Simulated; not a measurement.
C$_{4}$H$_{4}$S (SMILES CC#CC=S)

```xyz
9

C    -0.1372   -1.4118   -1.1690
C    -0.0149   -0.3311   -0.2192
C     0.0828    0.5900    0.5569
C     0.1991    1.6420    1.4782
S     0.1642    3.2198    1.1058
H    -1.1598   -1.4614   -1.5541
H     0.1038   -2.3747   -0.7135
H     0.5287   -1.2521   -2.0210
H     0.3216    1.3329    2.5188
```

Geometry: PBE0-D4/def2-TZVP.

Theory: RKS PBE0-D4/def2-TZVPP.

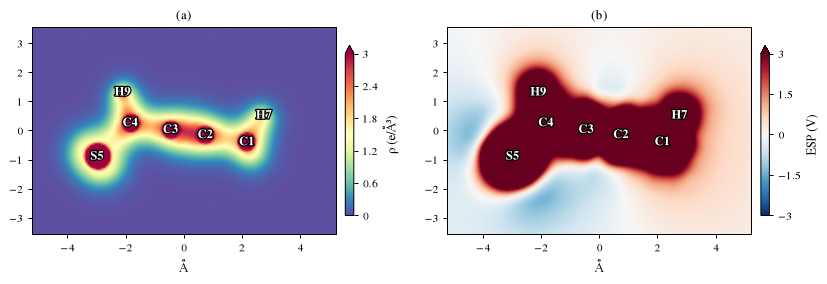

Figure 1. (a) electron density; (b) electrostatic potential on the plane of atoms C3, C4 and H9.

Describe what can be read from this map.

Answer. The section cuts through C, S and H sites. C–C (1.21 Å): ρ at the midpoint is about 2.8 e/Å³. C–S (1.62 Å): the density is about 1.7 e/Å³ at the midpoint. C–H (1.09 Å): ρ at the midpoint is about 2 e/Å³. In this plane, outside the dense part of the molecule, the potential is most negative (−1.4 V) near S5.

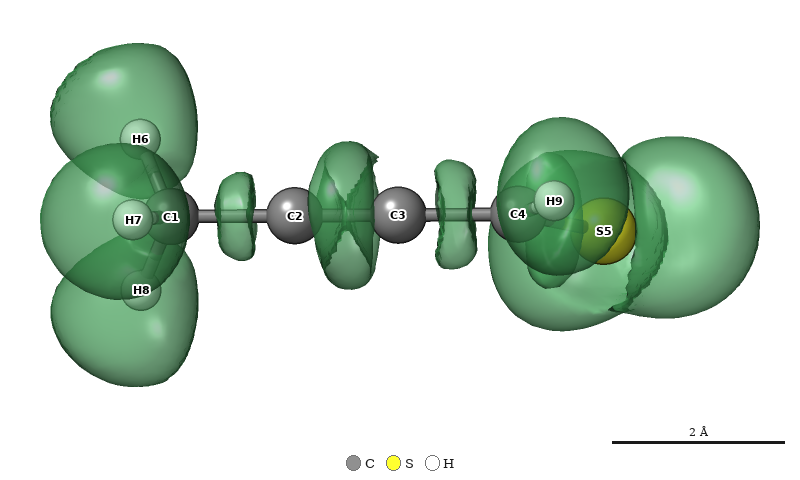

Figure 2. Isosurface of the electron localisation function at 0.8 (green), seen from one side. Only the valence region is drawn (cores and ρ < 0.01 e/Å³ removed).

Identify the bonds, lone pairs and shells in this picture.

Answer. At this value the surface marks out three regions between bonded C–C atoms (shared pairs), one region between bonded C–S atoms (shared pairs), four regions around hydrogen nuclei and one ring or bowl of non-bonding electrons around S. Profiles from the grid: C–C (1.21 Å): the ELF peaks at about 0.85 between the atoms (a multiple bond). C–S (1.62 Å): the ELF peaks at about 0.90 between the atoms (a covalent bond).

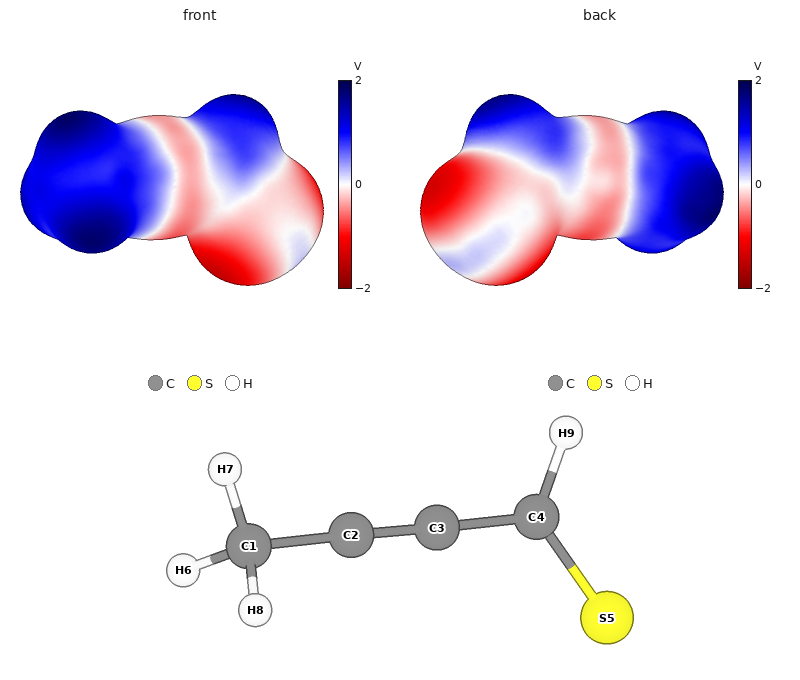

Figure 3. The molecular electrostatic potential painted on the density surface at 0.004 e/bohr³, seen from the front and from behind; the colour scale runs from red (negative) to blue (positive). The bare structure is drawn below in the same view.

Describe the electrostatic potential map.

Answer. The most negative region (about −1.3 V) lies over S5, the most positive (about +1.8 V) over H6, H7 and H8.

Time and hardware: the PBE0-D4/def2-TZVPP single point behind this (9 atoms in its input) took 4.3 s of wall time on 2 threads of Arm Neoverse V1. Command: `dft run in.yaml --threads 2 --pin off --events-out ev --progress --plain --max-ram 4352MiB`. The host was shared with other jobs. The program was a development build.
